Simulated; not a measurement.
# I(V) of Au(111) / 4.5 Å vacuum / Re(0001), part 2 of 2

Wanted: I(V), the biased transmission and the potential profile of Au(111) / 4.5 Å vacuum / Re(0001).

unnamed code; plane-wave DFT, LDA, PAW files; density and current solved under bias between two reservoirs (Landauer), atoms on ideal sites; PAW set soft_1.

So far: The starting structure; Current against voltage.

## Step 2: Current against voltage (continued)

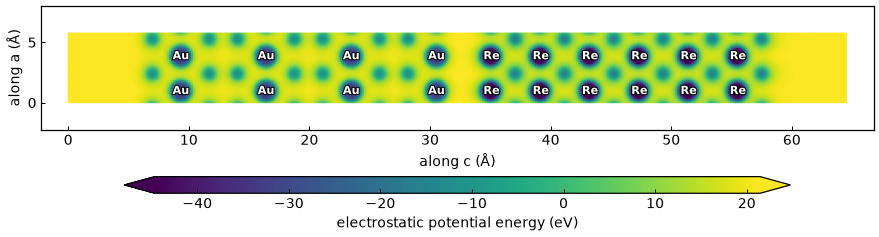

Electrostatic potential energy in the ca plane at fractional y = 0.667, with atoms of Au and Re within 0.2 Å of it. With pseudopotentials it is smooth inside the atoms' cores, unlike the true potential.

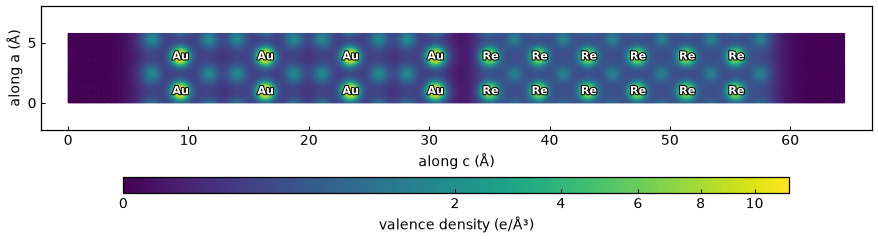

Valence density in the ca plane at fractional y = 0.667, with atoms of Au and Re within 0.2 Å of it. It is the smooth field of the valence electrons, not physical close to the nuclei. The colour scale is stretched toward low values.

The biased cycles converged, and the potential of a lead differs from one period to the next by at most 90 meV, more than the few hundredths of an eV wanted.

By hand: at 1.6 V the transmission averages 0.121 per spin between −V/2 and V/2, so I ≈ G0 T V = 7.748×10⁻⁵ S × 0.121 × 1.6 V = 1.5e-5 A, against 1.5e-5 A from the program's sum.

## Step 3: Differences of the sweep

This step: plane-wave DFT, LDA, PAW files; density and current solved under bias between two reservoirs (Landauer), differences of the sweep; PAW set soft_1.

Table of dI/dV by differences by bias:

```
bias (V)  dI/dV by differences (G0 a cell)
  -1.200                             0.115
  -0.400                             0.111
   0.400                             0.103
   1.200                             0.140
```

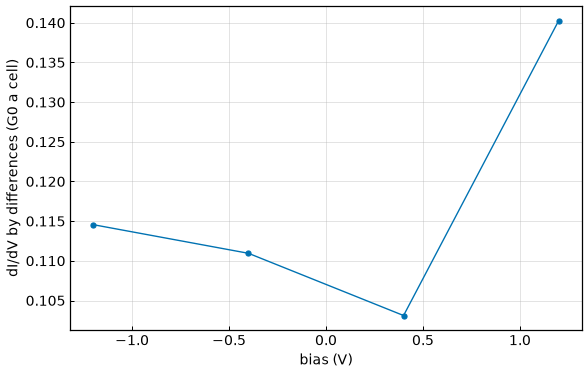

dI/dV by differences against bias.

Rectification, by row:

```
|V| (V)  I(+V) / |I(-V)|
    0.8           0.9293
    1.6            1.079
```

## Step 4: The same junction, with changed settings

A repeat with other settings, which the program refuses.

This step: plane-wave DFT, LDA, PAW files; density and current solved under bias between two reservoirs (Landauer), atoms on ideal sites; changed: scf.occupations.width = null, scf.occupations.method = "tetrahedron".

input.yaml reads:

```yaml
crystal:
  lattice:
    - [2.8837582304, 0.0, 0.0]
    - [-1.4418791152, 2.4974078859, 0.0]
    - [0.0, 0.0, 64.5194799194]
  atoms:
    - { symbol: Au, position: [0.0, 0.0, 0.1084943649] }
    - { symbol: Au, position: [0.3333333333, 0.6666666667, 0.1449884399] }
    - { symbol: Au, position: [0.6666666667, 0.3333333333, 0.1814825148] }
    - { symbol: Au, position: [0.0, 0.0, 0.2179765898] }
    - { symbol: Au, position: [0.3333333333, 0.6666666667, 0.2544706647] }
    - { symbol: Au, position: [0.6666666667, 0.3333333333, 0.2909647396] }
    - { symbol: Au, position: [0.0, 0.0, 0.3274588146] }
    - { symbol: Au, position: [0.3333333333, 0.6666666667, 0.3639528895] }
    - { symbol: Au, position: [0.6666666667, 0.3333333333, 0.4004469645] }
    - { symbol: Au, position: [0.0, 0.0, 0.4369410394] }
    - { symbol: Au, position: [0.3333333333, 0.6666666667, 0.4734351143] }
    - { symbol: Re, position: [0.3333333333, 0.6666666667, 0.5431814918] }
    - { symbol: Re, position: [0.6666666667, 0.3333333333, 0.574847323] }
    - { symbol: Re, position: [0.3333333333, 0.6666666667, 0.6065131542] }
    - { symbol: Re, position: [0.6666666667, 0.3333333333, 0.6381789854] }
    - { symbol: Re, position: [0.3333333333, 0.6666666667, 0.6698448166] }
    - { symbol: Re, position: [0.6666666667, 0.3333333333, 0.7015106478] }
    - { symbol: Re, position: [0.3333333333, 0.6666666667, 0.733176479] }
    - { symbol: Re, position: [0.6666666667, 0.3333333333, 0.7648423102] }
    - { symbol: Re, position: [0.3333333333, 0.6666666667, 0.7965081414] }
    - { symbol: Re, position: [0.6666666667, 0.3333333333, 0.8281739727] }
    - { symbol: Re, position: [0.3333333333, 0.6666666667, 0.8598398039] }
    - { symbol: Re, position: [0.6666666667, 0.3333333333, 0.8915056351] }
kpoints:
  mp_grid: { grid: [8, 8, 1] }
hamiltonian:
  xc: lda
  pseudopotentials: { kind: paw, paw: { folder: soft_1 }, xc_functional: pbe }
scf:
  occupations: { method: tetrahedron }
  max_iter: 80
output:
  current_voltage:
    leads: [[4, 5], [16, 18]]
    bias: [0.8, -0.8, 1.6, -1.6]
    kmesh: [22, 22]
    de: 0.036
    electrode_ends: [10, 11]
  write_potential: true
  write_density: true
  volumetric_format: npy
```

Command:

```console
dft run input.yaml --threads 4 --pin off --max-ram 15360MiB --backend cpu --events-out ev --progress --plain --runs-dir out
```

Numbers of over 12 decimals in the logs are rounded to 6 here.

The log of the run:

```text
Error: output.current_voltage with scf.occupations.method: tetrahedron|tetrahedron_uncorrected — under bias the two reservoirs' levels fill the states, whatever their spin; fill the SCF by a smearing with no lock, or drop output.current_voltage
```

Wall time 0.02 s (4 threads of Arm Neoverse V1, shared host); peak memory 0.031 GiB.

The input was rejected at the start.

The program's message: “Error: output.current_voltage with scf.occupations.method: tetrahedron|tetrahedron_uncorrected — under bias the two reservoirs' levels fill the states, whatever their spin; fill the SCF by a smearing …”

## Step 5: Results

```
conductance at 0 V        : 7.6e13 S/m²
current density at -1.6 V : -1.94e14 A/m²
current density at -0.8 V : -9.55e13 A/m²
current density at 0.8 V  : 8.87e13 A/m²
current density at 1.6 V  : 2.09e14 A/m²
voltage drop at 1.6 V     : 1.47 V
```

In words: The junction passes 2.1e14 A/m² at 1.6 V and has a conductance of 7.6e13 S/m² at 0 V. With 0.071 G0 per surface cell the junction lies between tunnelling and contact. 92.1 % of the bias falls between the cuts in the two leads at 1.6 V, the rest at the reservoirs. From 0.8 to 1.6 V in size, I/V changes by a factor of 1.2 on the positive branch (superlinear) and 1.0 on the negative one (near linear). The conductance at 0 V is 0.69 times I/V at 0.8 V: the window of that bias is wider than the energies solved at 0 V, so the cause isn't traced. At ±1.6 V the two directions differ by 7.9 % (2.7 % on the half mesh), too little to show a rectification. The leads' potential fails to repeat by up to 90 meV, more than the few hundredths of an eV wanted. On every other k-point the current differs by up to 12 % (at -0.8 V), so the mesh isn't converged. Spin-orbit coupling is left out, which matters for Au and Re. Re(0001) is stretched by 4.5 % in plane to fit Au(111), at its own atomic volume.

[Logs are printed without paths, hosts, clocks, repeated set-up lines and the standing remarks that a program may print on its own settings, such as how far it seeks lower states.]

[Hosts, paths, dates, database ids (printed as entryN), source tags and the programs' standing remarks are cut or masked in the printed files.]
